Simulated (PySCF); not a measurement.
NMR shielding calculation, with input and output: C3H9Cl3Si2

C3H9Cl3Si2, computed with GIAO BLYP/6-31G* NMR shielding, non-relativistic, gas phase (PySCF 2.14.0).

The geometry comes from this level: GFN1-xTB.

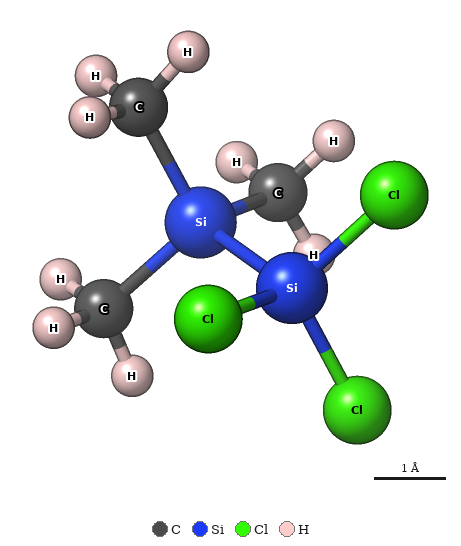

Figure 1. The structure (ball-and-stick view, seen at an oblique angle). Bond lengths as drawn: Cl–Si 2.04 Å, C–H 1.10 Å, C–Si 1.92 Å and Si–Si 2.37 Å.

Key numbers:

```tsv
quantity	value
outcome	converged
total energy	−2079.289953 hartree
HOMO	−6.69 eV
LUMO	−0.67 eV
dipole moment	2.82 D
isotropic shielding, C	187.5 ppm
isotropic shielding, Si	331.5 to 397.7 ppm
isotropic shielding, Cl	793.5 ppm
isotropic shielding, H	32.0 to 32.1 ppm
hardware	1 CPU thread, shared host
wall time	26 s
peak memory	0.85 GiB
```

The input:
```
{"job": {"xc": "BLYP", "basis": "6-31G*", "grid": 1, "kind": "nmr", "pop": false}, "charge": 0, "multiplicity": 1}
C     -1.345074     1.354124    -0.456557
Si    -0.071243    -0.030785    -0.066761
C      0.708107    -0.574063    -1.737120
C     -1.054743    -1.532787     0.618308
Si     1.577023     0.705301     1.467579
Cl     2.915795    -0.783117     1.863954
Cl     0.724300     1.275324     3.231867
Cl     2.607344     2.299902     0.719013
H     -0.886112     2.245857    -0.898580
H     -2.115985     1.029364    -1.165935
H     -1.882461     1.703954     0.432290
H      1.256510     0.233025    -2.236207
H     -0.042044    -0.919381    -2.458938
H      1.422506    -1.398092    -1.628386
H     -0.419072    -2.400183     0.829890
H     -1.823634    -1.886160    -0.079483
H     -1.578216    -1.310252     1.555155
```

The first line tells a small driver script what to run in PySCF; the rest is the geometry in Å.

Run as:
```bash
OMP_NUM_THREADS=1 python <driver script> task.json out
```

What the program printed:
```
final grid: 69560 points
cycle   1  E = -2079.0865281157  dE =  5.003e-01  |g| = 8.518e-01  |ddm| = 3.813e+00
cycle   2  E = -2078.6908876819  dE =  3.956e-01  |g| = 1.423e+00  |ddm| = 2.532e+00
cycle   3  E = -2079.2826600348  dE = -5.918e-01  |g| = 1.459e-01  |ddm| = 1.781e+00
cycle   4  E = -2079.2893804376  dE = -6.720e-03  |g| = 4.347e-02  |ddm| = 2.816e-01
cycle   5  E = -2079.2898328213  dE = -4.524e-04  |g| = 1.966e-02  |ddm| = 8.013e-02
cycle   6  E = -2079.2899512138  dE = -1.184e-04  |g| = 2.311e-03  |ddm| = 3.301e-02
cycle   7  E = -2079.2899530053  dE = -1.791e-06  |g| = 7.596e-04  |ddm| = 5.172e-03
cycle   8  E = -2079.2899532041  dE = -1.988e-07  |g| = 1.204e-04  |ddm| = 1.316e-03
cycle   9  E = -2079.2899532081  dE = -4.040e-09  |g| = 2.758e-05  |ddm| = 1.873e-04
cycle  10  E = -2079.2899532083  dE = -2.228e-10  |g| = 4.409e-06  |ddm| = 4.903e-05
converged SCF energy = -2079.2899532083

GIAO shielding tensors (ppm)
atom      isotropic    diamagn.    paramagn.     s11        s22        s33       span
  0 C      187.533     247.972     -60.439    181.722    186.190    194.686     12.964
  1 Si     397.729     880.891    -483.162    397.292    397.893    398.001      0.709
  2 C      187.496     247.972     -60.476    181.670    186.161    194.658     12.988
  3 C      187.533     247.975     -60.442    181.737    186.185    194.677     12.940
  4 Si     331.460     875.914    -544.454    328.479    328.516    337.386      8.907
  5 Cl     793.487    1147.371    -353.883    669.015    774.610    936.837    267.822
  6 Cl     793.465    1147.367    -353.902    669.012    774.546    936.835    267.823
  7 Cl     793.496    1147.365    -353.869    669.034    774.575    936.879    267.845
  8 H       31.967      30.466       1.500     27.697     30.482     37.722     10.025
  9 H       32.125      30.438       1.687     28.048     29.591     38.735     10.688
 10 H       31.964      30.462       1.501     27.693     30.482     37.716     10.023
 11 H       31.965      30.468       1.497     27.699     30.479     37.718     10.019
 12 H       32.126      30.439       1.686     28.049     29.592     38.735     10.686
 13 H       31.965      30.469       1.496     27.694     30.485     37.716     10.022
 14 H       31.965      30.468       1.497     27.695     30.483     37.717     10.022
 15 H       32.124      30.439       1.686     28.047     29.589     38.736     10.689
 16 H       31.965      30.466       1.499     27.692     30.485     37.718     10.026
```

Hardware: one thread of Arm Neoverse V1. The machine was shared with other jobs.
